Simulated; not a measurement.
## Changed inputs in constrained RPA: MnS2 (1T sheet)

Wanted: the sensitivity and cost of U and J for MnS2 (1T sheet).

Method: constrained RPA on LDA, plane waves, PAW.

## Step 1: Starting point

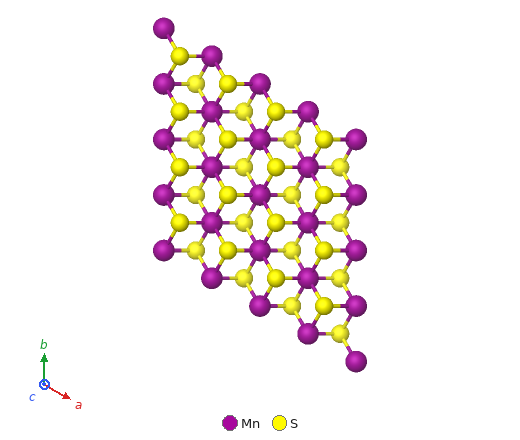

The cell as given, from above (manganese purple, sulfur yellow). 4×4×1 cells are drawn. Some periodic images of atoms are drawn too.

The cell holds 3 atoms: 1 Mn and 2 S. Cell: a = 2.984 Å, b = 2.984 Å, c = 29.382 Å, α = 90.0°, β = 90.0°, γ = 120.0°. Vacuum lies along c.

The structure was relaxed with LDA. The structure was generated from a model, not taken from a measurement. The runs that relaxed it are not among those shown. The program's search for lower electronic states was switched off, so nothing shows that the state found is the lowest. The default PAW set here is soft_2. Its files were made with PBE. The Coulomb interaction is cut off across the vacuum.

## Step 2: Base: Mn t2g + anion p, bands v8 to c1, 6×6×1 mesh, medium accuracy

Constrained RPA screens the interaction with every transition except those inside the target bands, which a later many-body model would treat itself.

input.yaml

```yaml
crystal:
  lattice:
    - [0.0, 2.10986526, 2.10986526]
    - [2.10986526, -2.10986526, 0.0]
    - [16.96351674, 16.96351674, -16.96351674]
  atoms:
    - { symbol: Mn, position: [0.0, 0.0, 0.3197713847] }
    - { symbol: S, position: [0.3333333333, 0.6666666667, 0.3681045592] }
    - { symbol: S, position: [0.6666666667, 0.3333333333, 0.2714382102] }
  periodic: [true, true, false]
kpoints:
  mp_grid: { grid: [12, 12, 1] }
hamiltonian:
  xc: lda
scf:
  occupations: { method: gaussian, width: 0.08 }
  n_extra_bands: 19
  max_iter: 150
  lower_state_search: "off"
output:
  crpa:
    kmesh: [6, 6, 1]
    target_bands: [v8, c1]
    projections:
      - { species: Mn, l: d, shell: 3, orbitals: [dxz, dyz, dxy] }
      - { species: S, l: p, shell: 3 }
  local_orbitals:
    kmesh: [12, 12, 1]
    orbitals:
      - { species: Mn, l: d, shell: 3, orbitals: [dxz, dyz, dxy] }
      - { species: S, l: p, shell: 3 }
    window: { bands: [v8, c1] }
    seedname: lo
```

On the command line:

```bash
$ dft run input.yaml --threads 4 --pin off --max-ram 14745MiB --backend cpu --events-out ev --progress --plain --runs-dir out
```

Numbers of over 12 decimals in the logs are rounded to 6 here.

Output:

```text
scf.n_extra_bands = 19 over 14 filled bands (N_el = 27.0): the run solves 33 bands
Engine: dft, aarch64-unknown-linux-gnu
Pseudopotentials: kind: paw
Pseudopotential: Mn, paw, valence charge 15, recommended cutoff 420 eV (normal), Mn.paw
Pseudopotential: S, paw, valence charge 6, recommended cutoff 420 eV (normal), S.paw
Functional definition: SPW92
  exchange = slater_x
  correlation = pw_c
Crystal: 3 atoms, lattice volume = 226.541 Å³
Basis set: ecut = 420 eV, 4311 PW (Γ)
Bands: 33, of which v1, the nominal top of the filled ones, is band 14 counted from 1 (13 counted from 0)
Symmetry: 12 space group operations
Space group: P-3m1 (ITA 164), of the structure as read, at distance tolerance 6.1e-5 Å
k-points: 19 of 144
Non-local potential: Mn, projectors of the file, l = 0: 3, l = 1: 2, l = 2: 3, l = 3: 1
Non-local potential: S, projectors of the file, l = 0: 2, l = 1: 2, l = 2: 2
PAW form: soft (Blöchl's): semilocal exchange-correlation on the pseudo side does not see the compensation charge
PAW frozen core: Mn, regenerated for the run's functional, and the local potential with it (the file was generated under x = pbe(κ = 0.804, μ = 0.219515), c = pbe(β = 0.066725))
PAW frozen core: S, regenerated for the run's functional, and the local potential with it (the file was generated under x = pbe(κ = 0.804, μ = 0.219515), c = pbe(β = 0.066725))
PAW one-centre angular grid: Mn, 590 points (default); XC on 64 Gauss nodes
PAW one-centre angular grid: S, 110 points (default); XC on 64 Gauss nodes
Initial density: superposition of atomic densities (neutral atoms: chi_scale 0, normalization atom), corrected by the library's trained network
Initial wavefunctions: pseudopotential atomic-orbital guess
Functional: x = slater, c = lda
SCF iter   1: F=—  HF=-5581.539933 eV  |F-HF|=—  |Δ(HF+E_count)|=         —  Δρ=9.30e-3  dr2=2.23e-1  ethr=1.77e-3  ⟨swp⟩=12.1  Hψ=5276  notcnv=0  defer=150
preconditioner: auto → LDOS  [metal: Δε(μ)=0.057 eV  Ē_g=14.023 eV  σ=0.080 eV  W_gap=0.36  n_scr=16 (ndim 8)  ℏωp=10.8 eV  f_vac=0.769  D(μ)=5.87/eV (n_scr^D=20)  β→1.0]
SCF iter   2: F=—  HF=-5581.524524 eV  |F-HF|=—  |Δ(HF+E_count)|=   1.54e-2  Δρ=7.57e-3  dr2=1.00e-1  ethr=8.24e-4  ⟨swp⟩=2.7  Hψ=969  notcnv=0  defer=249
SCF iter   3: F=—  HF=-5581.518824 eV  |F-HF|=—  |Δ(HF+E_count)|=   5.70e-3  Δρ=4.49e-3  dr2=2.99e-2  ethr=3.71e-4  ⟨swp⟩=2.2  Hψ=510  notcnv=0  defer=249
SCF iter   4: F=—  HF=-5581.516848 eV  |F-HF|=—  |Δ(HF+E_count)|=   1.98e-3  Δρ=1.02e-3  dr2=2.65e-3  ethr=1.11e-4  ⟨swp⟩=2.1  Hψ=506  notcnv=0  defer=249
SCF iter   5: F=—  HF=-5581.518939 eV  |F-HF|=—  |Δ(HF+E_count)|=   2.09e-3  Δρ=4.73e-4  dr2=3.95e-4  ethr=9.81e-6  ⟨swp⟩=3.1  Hψ=753  notcnv=0  defer=249
[...]
cRPA screening: q 28/36 (q-point 15)
cRPA screening: q 30/36 (q-point 16)
cRPA screening: q 34/36 (q-point 17)
cRPA screening: q 36/36 (q-point 22)
SCF converged after 9 iterations
Free energy (F): -5581.519161 eV
Harris-Foulkes:  -5581.519161 eV  (|F-HF|=2.82e-8)
Internal energy: -5581.497889 eV  (E = F + TS)
E sigma→0 (E₀):  -5581.508525 eV
Entropy (-TS):   -0.021272 eV (-7.091 meV/atom)
Fermi energy:    -5.351746 eV
--- Per-component energies (eV) ---
  E_band       = -698.424999
  E_kinetic    = 526.873985
  E_local      = -54797.262221  (includes V_loc(G=0)·N_el)
  E_nonlocal   = 301.846006
  E_hartree    = 26950.470433
  E_xc         = -308.426660
  E_vxc        = -324.687403  (∫ρ·V_xc dr)
  E_paw        = -2377.701180  (= ΣΔE_a)
  E_vpaw       = -306.150903  (= ΣTr[D̂ρ^β])
  E_aug_tail   = -0.000007  (compensation charges beyond the density's cutoff)
  E_ewald      = 24122.011407
  E_core_change = 0.690348  (= ΣΔE_core)
  E_smearing   = -0.021272  (= −TS)
  E_closure    = -0.000000  (closes the sum)
  Σ components = -5581.519161   (vs F -5581.519161, Δ=0.00e0)
--- Band table (eV; the first three rows and the last of 19) ---
  k-point 0: bands = [... 10 lower, -6.7029, -6.7029, -6.5480, -4.6114, -4.6114, -2.2196, -2.2196, -0.6623, ... 15 higher]
  k-point 1: bands = [... 10 lower, -6.9682, -6.8392, -6.5839, -4.8628, -4.5641, -2.7245, -2.3572, -0.5080, ... 15 higher]
  k-point 2: bands = [... 10 lower, -7.4048, -7.0946, -6.6588, -5.1458, -4.5667, -3.5743, -2.6079, -0.0771, ... 15 higher]
  k-point 18: bands = [... 10 lower, -8.9069, -8.9069, -5.7017, -5.4028, -5.4028, -3.6047, -3.6047, 1.0503, ... 15 higher]
  the weakly bound empty levels are not read free of the cell's end (no_gap_told)
--- cRPA (band scheme, projected local orbitals): target bands 7..15 (1-based), 9 Wannier function(s), 6×6×1 mesh, 30 bands' worth read of 35 solved, ecut_chi 136.0 eV, v(q+G=0) probe_charge, pair densities all_electron ---
  χ-basis size per q: N_G = 791..827
  window electrons = 15.0000, filled by tetrahedron_uncorrected; constrained ε̄⁻¹(q = 0, 0) head = 0.579063; min gauge Gram eig = 0.2597
  Kanamori averages over each shell's own Wannier functions (sites counted from 0, functions from 1):
  Each shell's averages of U are screened by what lies outside the whole window alone: parameters of one model of all the shells.
    Site 0, 3D, 3 of 5 d orbitals (Wannier functions 1, 2, 3; wannier90's mr 2, 3, 5):
      screened: U = 4.1960 eV, U' = 3.0837 eV, J = 0.5470 eV
      screened, to within: U = 8.7e-3 eV, U' = 8.7e-3 eV, J = 9.7e-4 eV
      bare: V = 20.0025 eV, V' = 18.5378 eV, J = 0.7233 eV
    Site 1, 3P, 3 of 3 p orbitals (Wannier functions 4, 5, 6; wannier90's mr 1, 2, 3):
      screened: U = 3.6664 eV, U' = 2.8001 eV, J = 0.3332 eV
      screened, to within: U = 6.8e-3 eV, U' = 6.8e-3 eV, J = 7.6e-4 eV
      bare: V = 11.6682 eV, V' = 9.9849 eV, J = 0.5509 eV
    Site 2, 3P, 3 of 3 p orbitals (Wannier functions 7, 8, 9; wannier90's mr 1, 2, 3):
      screened: U = 3.6664 eV, U' = 2.8001 eV, J = 0.3332 eV
      screened, to within: U = 6.8e-3 eV, U' = 6.8e-3 eV, J = 7.6e-4 eV
      bare: V = 11.6682 eV, V' = 9.9849 eV, J = 0.5509 eV
  Hermiticity witness max|P − P†| over intra, direct and exchange elements: 1.33e-14 eV (screened), 1.10e-16 eV (bare)
  Reality witness max|Im| over intra, direct and exchange elements: 5.53e-12 eV (screened), 2.05e-11 eV (bare)
```

Elapsed: 4.9 min, on 4 threads of Arm Neoverse V1, shared host; peak memory 1.5 GiB; 19 min of CPU time.

This step gave:

```
U                                                 : 4.196 eV
U prime (inter-orbital)                           : 3.084 eV
J                                                 : 0.5470 eV
bare V                                            : 20.00 eV
bare J                                            : 0.7233 eV
stated bound on U                                 : 0.008639 eV
U over bare V                                     : 0.2098
electrons in the window                           : 15.00
head of the constrained inverse dielectric matrix : 0.5791
least eigenvalue of the projection's overlap      : 0.2597
target functions                                  : 9
bands in the sums                                 : 30
r.m.s. miss of the model bands                    : 0.002923 eV
width of the target bands                         : 8.330 eV
weight of the projected orbitals in the window    : 0.9535
```

On the Mn t2g shell, screening brings the on-site interaction from 20.0 eV down to U = 4.20 eV.

## Step 3: Changed: 9×9×1 mesh

input.yaml: that of step 2 with these lines changed.

```diff
@@ -21,3 +21,3 @@
   crpa:
-    kmesh: [6, 6, 1]
+    kmesh: [9, 9, 1]
     target_bands: [v8, c1]
@@ -26,8 +26 @@
       - { species: S, l: p, shell: 3 }
-  local_orbitals:
-    kmesh: [12, 12, 1]
-    orbitals:
-      - { species: Mn, l: d, shell: 3, orbitals: [dxz, dyz, dxy] }
-      - { species: S, l: p, shell: 3 }
-    window: { bands: [v8, c1] }
-    seedname: lo
```

Output:

```text
[...]
Crystal: 3 atoms, lattice volume = 226.541 Å³
Basis set: ecut = 420 eV, 4311 PW (Γ)
Bands: 33, of which v1, the nominal top of the filled ones, is band 14 counted from 1 (13 counted from 0)
Symmetry: 12 space group operations
[...]
k-points: 19 of 144
[...]
SCF iter   1: F=—  HF=-5581.539933 eV  |F-HF|=—  |Δ(HF+E_count)|=         —  Δρ=9.30e-3  dr2=2.23e-1  ethr=1.77e-3  ⟨swp⟩=12.1  Hψ=5276  notcnv=0  defer=150
[...]
SCF iter   9: F=-5581.519161 eV  HF=-5581.519161 eV  |F-HF|=2.82e-8  |Δ(HF+E_count)|=   1.11e-6  Δρ=4.32e-6  dr2=5.03e-8  ethr=3.70e-10  ⟨swp⟩=17.8  Hψ=5706  notcnv=0
SCF 1 converged in 9 iterations: F = -5581.519161 eV  dr2 = 5.03e-8
[...]
NSCF: frozen V_eff on 12 k-points
[...]
cRPA screening: q 1/81
cRPA screening: q 2/81
cRPA screening: q 6/81 (q-point 3)
cRPA screening: q 10/81 (q-point 4)
cRPA screening: q 14/81 (q-point 5)
[...]
k-point 18: bands = [... 10 lower, -8.9069, -8.9069, -5.7017, -5.4028, -5.4028, -3.6047, -3.6047, 1.0503, ... 15 higher]
  the weakly bound empty levels are not read free of the cell's end (no_gap_told)
[...]
χ-basis size per q: N_G = 791..831
[...]
Site 0, 3D, 3 of 5 d orbitals (Wannier functions 1, 2, 3; wannier90's mr 2, 3, 5):
      screened: U = 4.1464 eV, U' = 3.0289 eV, J = 0.5494 eV
      screened, to within: U = 1.1e-2 eV, U' = 1.1e-2 eV, J = 1.1e-3 eV
      bare: V = 20.0411 eV, V' = 18.5725 eV, J = 0.7252 eV
    Site 1, 3P, 3 of 3 p orbitals (Wannier functions 4, 5, 6; wannier90's mr 1, 2, 3):
      screened: U = 3.5677 eV, U' = 2.7015 eV, J = 0.3327 eV
      screened, to within: U = 6.9e-3 eV, U' = 6.9e-3 eV, J = 7.8e-4 eV
      bare: V = 11.6419 eV, V' = 9.9604 eV, J = 0.5502 eV
    Site 2, 3P, 3 of 3 p orbitals (Wannier functions 7, 8, 9; wannier90's mr 1, 2, 3):
      screened: U = 3.5677 eV, U' = 2.7015 eV, J = 0.3327 eV
      screened, to within: U = 6.9e-3 eV, U' = 6.9e-3 eV, J = 7.8e-4 eV
      bare: V = 11.6419 eV, V' = 9.9604 eV, J = 0.5502 eV
[...]
[key lines of the parts left out:]
SCF converged after 9 iterations
Free energy (F): -5581.519161 eV
Fermi energy:    -5.351746 eV
```

It took 20 min on 4 threads; peak memory 1.7 GiB; 79 min of CPU time.

Numbers from this step:

- U: 4.146 eV
- U prime (inter-orbital): 3.029 eV
- J: 0.5494 eV
- bare V: 20.04 eV
- bare J: 0.7252 eV
- stated bound on U: 0.01055 eV
- U over bare V: 0.2069
- electrons in the window: 15.00
- head of the constrained inverse dielectric matrix: 0.5539
- least eigenvalue of the projection's overlap: 0.2597
- target functions: 9
- bands in the sums: 30
- width of the target bands: 8.330 eV
- weight of the projected orbitals in the window: 0.9535

On the Mn t2g shell, screening brings the on-site interaction from 20.0 eV down to U = 4.15 eV.

## Step 4: Changed: accuracy high

input.yaml: that of step 3 with these lines changed.

```diff
@@ -21,3 +21,3 @@
   crpa:
-    kmesh: [9, 9, 1]
+    kmesh: [6, 6, 1]
     target_bands: [v8, c1]
@@ -26 +26,2 @@
       - { species: S, l: p, shell: 3 }
+    accuracy: high
```

Output:

```text
[...]
Crystal: 3 atoms, lattice volume = 226.541 Å³
Basis set: ecut = 420 eV, 4311 PW (Γ)
Bands: 33, of which v1, the nominal top of the filled ones, is band 14 counted from 1 (13 counted from 0)
Symmetry: 12 space group operations
[...]
k-points: 19 of 144
[...]
screened: U = 3.6683 eV, U' = 2.8015 eV, J = 0.3335 eV
      screened, to within: U = 5.1e-4 eV, U' = 5.1e-4 eV, J = 7.0e-5 eV
      bare: V = 11.6682 eV, V' = 9.9849 eV, J = 0.5509 eV
    Site 2, 3P, 3 of 3 p orbitals (Wannier functions 7, 8, 9; wannier90's mr 1, 2, 3):
      screened: U = 3.6683 eV, U' = 2.8015 eV, J = 0.3335 eV
      screened, to within: U = 5.1e-4 eV, U' = 5.1e-4 eV, J = 7.0e-5 eV
      bare: V = 11.6682 eV, V' = 9.9849 eV, J = 0.5509 eV
[...]
[key lines of the parts left out:]
SCF converged after 9 iterations
Free energy (F): -5581.519161 eV
Fermi energy:    -5.351746 eV
```

Wall time 7.4 min (4 threads); peak memory 1.6 GiB; 29 min of CPU time.

Numbers from this step:

```
U                                                 : 4.199 eV
U prime (inter-orbital)                           : 3.086 eV
J                                                 : 0.5472 eV
bare V                                            : 20.00 eV
bare J                                            : 0.7233 eV
stated bound on U                                 : 8.21e-4 eV
U over bare V                                     : 0.2099
electrons in the window                           : 15.00
head of the constrained inverse dielectric matrix : 0.5791
least eigenvalue of the projection's overlap      : 0.2597
target functions                                  : 9
bands in the sums                                 : 30
width of the target bands                         : 8.330 eV
weight of the projected orbitals in the window    : 0.9535
```

On the Mn t2g shell, screening brings the on-site interaction from 20.0 eV down to U = 4.20 eV.

## Step 5: Changed: smooth pair densities

input.yaml: that of step 4 with these lines changed.

```diff
@@ -26,2 +26,2 @@
       - { species: S, l: p, shell: 3 }
-    accuracy: high
+    pair_densities: pseudo
```

Output:

```text
[...]
Crystal: 3 atoms, lattice volume = 226.541 Å³
Basis set: ecut = 420 eV, 4311 PW (Γ)
Bands: 33, of which v1, the nominal top of the filled ones, is band 14 counted from 1 (13 counted from 0)
Symmetry: 12 space group operations
[...]
k-points: 19 of 144
[...]
screened, sum over states alone: U = 4.0675 eV, U' = 2.9742 eV, J = 0.4227 eV
      bare: V = 11.6682 eV, V' = 9.9849 eV, J = 0.5509 eV
    Site 2, 3P, 3 of 3 p orbitals (Wannier functions 7, 8, 9; wannier90's mr 1, 2, 3):
      screened: U = 3.6716 eV, U' = 2.8001 eV, J = 0.3358 eV
      screened, to within: U = 9.5e-3 eV, U' = 9.5e-3 eV, J = 8.6e-4 eV
      screened, sum over states alone: U = 4.0675 eV, U' = 2.9742 eV, J = 0.4227 eV
      bare: V = 11.6682 eV, V' = 9.9849 eV, J = 0.5509 eV
[...]
[key lines of the parts left out:]
SCF converged after 9 iterations
Free energy (F): -5581.519161 eV
Fermi energy:    -5.351746 eV
```

The job ended after 4.2 min (4 threads; peak memory 1.5 GiB).

This step gave:

| Quantity | Value |
| --- | --- |
| U | 4.232 eV |
| U prime (inter-orbital) | 3.075 eV |
| J | 0.5685 eV |
| bare V | 20.00 eV |
| bare J | 0.7233 eV |
| stated bound on U | 0.01237 eV |
| U over bare V | 0.2116 |
| electrons in the window | 15.00 |
| head of the constrained inverse dielectric matrix | 0.5792 |
| least eigenvalue of the projection's overlap | 0.2597 |
| target functions | 9 |
| bands in the sums | 30 |
| width of the target bands | 8.330 eV |
| weight of the projected orbitals in the window | 0.9535 |

On the Mn t2g shell, screening brings the on-site interaction from 20.0 eV down to U = 4.23 eV.

(Continued in part 2 of 2.)

[Paths, hosts, dates, memory and timing lines, banners, echoed tables and standing remarks are left out of the program output.]

[Logs are printed without paths, hosts, clocks, repeated set-up lines and the standing remarks that a program may print on its own settings, such as how far it seeks lower states.]

[Runs of the session that timed out or met a known fault of the program may be left out.]

[Hosts, paths, dates, database ids (printed as entryN), source tags and the programs' standing remarks are cut or masked in the printed files.]
